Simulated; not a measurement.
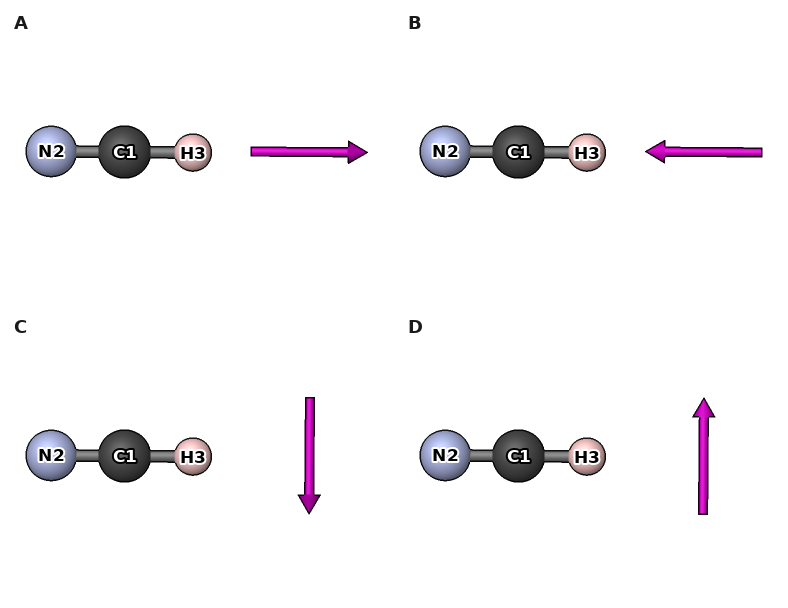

The same molecule four times, each with an arrow. The geometry was computed by an optimisation with PBE0-D4/def2-TZVP. No frequency run is at hand to confirm it as a minimum. Method: RKS PBE0-D4/def2-TZVP.

**Which arrow points along the dipole moment, from the negative to the positive end?**

A. The dipole moment is 3.03 D; it points from the side of N2 to the side of H3 (the outermost atoms at the two ends).

Timing: the PBE0-D4/def2-TZVP relaxation behind this (3 atoms in its input) took 2 s of wall time on 2 threads of Arm Neoverse V1. The host was shared, and the program was a development build.
